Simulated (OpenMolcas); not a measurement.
# HF/ANO-S-VDZP run of C2H8N2 (1,2-dimethylhydrazine)

What is the vertical electron affinity of C2H8N2 (1,2-dimethylhydrazine) at HF/ANO-S-VDZP? 

The results are computed with OpenMolcas 26.06.

## Step 1: The system as given

C2H8N2: 12 atoms, total charge 0, spin state singlet. SMILES: `CNNC`. The shape is that of a GFN2-xTB optimisation.

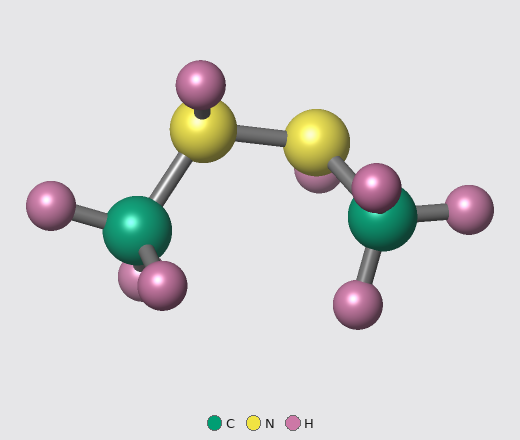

The structure, seen from a chosen angle (carbon teal, nitrogen yellow, hydrogen pink).

## Step 2: The energy at HF/ANO-S-VDZP

File job.inp:

```
&GATEWAY
 Coord
 12
 angstrom
 C       -1.110020       0.997050      -0.221620
 N       -0.864130      -0.071800       0.736770
 N        0.477080      -0.462720       0.923380
 C        1.224170      -0.839550      -0.268640
 H       -0.875310       0.742120      -1.263930
 H       -2.163920       1.261090      -0.158000
 H       -0.516310       1.865090       0.069560
 H       -1.390760      -0.902780       0.477500
 H        0.951060       0.295740       1.408280
 H        1.392400      -0.021540      -0.982890
 H        0.685090      -1.641470      -0.775170
 H        2.190640      -1.221240       0.054750
 Basis=ANO-S-VDZP
 Group=NoSym

&SEWARD

&SCF
 PrOrbitals=0
```

Run with:

```
$ export MOLCAS_MEM=1860
$ pymolcas job.inp > job.log
```

Log:

```text
--- Start Module: gateway ---

                                              &GATEWAY

                       available to each process: 1.9 GB of memory, 1 thread

++    Symmetry information:
      ---------------------

                    Character Table for C1

                             E
                    a        1  x, y, xy, Rz, z, xz, Ry, yz, Rx, I
--

++    Basis set information:
      ----------------------

      Basis set label: C.ANO-S...3S2P1D.

      Electronic valence basis set:
      ------------------
      Associated Effective Charge   6.000000 au
      Associated Actual Charge      6.000000 au
      Nuclear Model: Point charge

      Shell  nPrim  nBasis  Cartesian Spherical Contaminant
         s      10       3        X
         p       6       2        X
         d       3       1                 X

      Basis set label: N.ANO-S...3S2P1D.

      Electronic valence basis set:
      ------------------
      Associated Effective Charge   7.000000 au
      Associated Actual Charge      7.000000 au
      Nuclear Model: Point charge

      Shell  nPrim  nBasis  Cartesian Spherical Contaminant
         s      10       3        X
         p       6       2        X
         d       3       1                 X

      Basis set label: C.ANO-S...3S2P1D.

[... 165 lines left out ...]
      Nuclear repulsion energy =  137.06886970
[... 40 lines left out ...]
++ Convergence information
                                   SCF        iterations: Energy and convergence statistics
[... 15 lines left out ...]
       Convergence after  11 Iterations
[... 3 lines left out ...]
 *                                             SCF/KS-DFT Program, Final results                                             *
 *                                                       Final Results                                                       *
[... 46 lines left out ...]
      Total        0.1111   0.1231
--

++    Natural Bond Order analysis
      ---------------------------
      Based on LoProp computed density
      -------------------------------------------------------------------------------------
      Atom A       Atom B       Bond Order
      -------------------------------------------------------------------------------------
      NBO located      0.996 non-bonded electrons on atom C1
      NBO located      0.997 non-bonded electrons on atom N2
      NBO located      0.997 non-bonded electrons on atom N3
      NBO located      0.996 non-bonded electrons on atom C4
      The remaining   16.660 electrons are to be considered as diffuse
--

++    Molecular properties:
      ---------------------

      Charge (e):
                      =   -0.0000
      Dipole Moment (debye):
      Origin of the operator (angstrom)=   -0.0628   -0.0868    0.2694
                   X=  4.3734E-01               Y=  6.0445E-01               Z= -1.8776E+00           Total=  2.0204E+00
      Quadrupole Moment (debye*angstrom):
      Origin of the operator (angstrom)=   -0.0628   -0.0868    0.2694
                  XX= -2.4880E+01              XY=  1.4245E+00              XZ=  1.8469E+00              YY= -2.6175E+01
                  YZ=  1.8352E+00              ZZ= -2.9826E+01
      In traceless form (debye*angstrom)
                  XX=  3.1199E+00              XY=  2.1367E+00              XZ=  2.7704E+00              YY=  1.1786E+00
                  YZ=  2.7528E+00              ZZ= -4.2985E+00
--

--- Stop Module: scf /rc=_RC_ALL_IS_WELL_ ---
--- Module scf spent 5 seconds ---

.##################.
.# Happy landing! #.
.##################.

    Timing: Wall=18.87 User=16.28 System=2.56
```

It took 19 s on 1 thread of Arm Neoverse N1, shared host; peak memory 0.53 GiB.

## Step 3: The doublet anion at the same level

File job.inp:

```
>>> EXPORT MOLCAS_PRINT=2

&GATEWAY
  COORD
  12
  angstrom
  C       -1.110020       0.997050      -0.221620
  N       -0.864130      -0.071800       0.736770
  N        0.477080      -0.462720       0.923380
  C        1.224170      -0.839550      -0.268640
  H       -0.875310       0.742120      -1.263930
  H       -2.163920       1.261090      -0.158000
  H       -0.516310       1.865090       0.069560
  H       -1.390760      -0.902780       0.477500
  H        0.951060       0.295740       1.408280
  H        1.392400      -0.021540      -0.982890
  H        0.685090      -1.641470      -0.775170
  H        2.190640      -1.221240       0.054750
  BASIS=ANO-S-VDZP
  GROUP=NoSym

&SEWARD

&SCF
  UHF
  CHARGE=-1
  SPIN=2
  PRORBITALS=0
```

Run with:

```
$ export MOLCAS_MEM=1860
$ pymolcas job.inp > job.log
```

Log (excerpt; [...] marks lines left out):

```text
--- Start Module: gateway ---
[...]
       Convergence after  17 Iterations
[...]
      Dipole Moment (debye):
      Origin of the operator (angstrom)=   -0.0628   -0.0868    0.2694
                   X= -3.0406E-01               Y= -4.2719E-01               Z=  1.3208E+00           Total=  1.4211E+00
      Center of Charge (angstrom)
[...]
--- Stop Module: scf /rc=_RC_ALL_IS_WELL_ ---
[...]
```

Wall time 23 s (1 thread of Arm Neoverse N1, shared host); peak memory 0.53 GiB.

## Step 4: What came out

At HF/ANO-S-VDZP:

```
                                         quantity          value
                     singlet C2H8N2: total energy  -189.27518 Eh
                    singlet C2H8N2: dipole moment         2.02 D
                      singlet C2H8N2: HOMO energy       -9.80 eV
                      singlet C2H8N2: LUMO energy        3.15 eV
                    singlet C2H8N2: HOMO–LUMO gap       12.94 eV
                      doublet anion: total energy  -189.16209 Eh
doublet anion: HOMO energy (highest over α and β)        3.00 eV
 doublet anion: LUMO energy (lowest over α and β)        7.32 eV
                              doublet anion: ⟨S²⟩          0.751
vertical electron affinity (to the doublet anion)      -3.077 eV
```

**Reading.** The anion lies 3.08 eV (297 kJ/mol) above the neutral: the electron isn't bound at this level, and such a value depends on the basis. Without diffuse functions anions come out too high. Hartree–Fock misses the correlation that binds many anions. The HOMO of this anion lies above zero, so its frontier levels hang on the basis. The HOMO (doublet anion) lies at positive energy, 3.00 eV: the electron is unbound at this level or held by a compact basis; values depend on the basis.
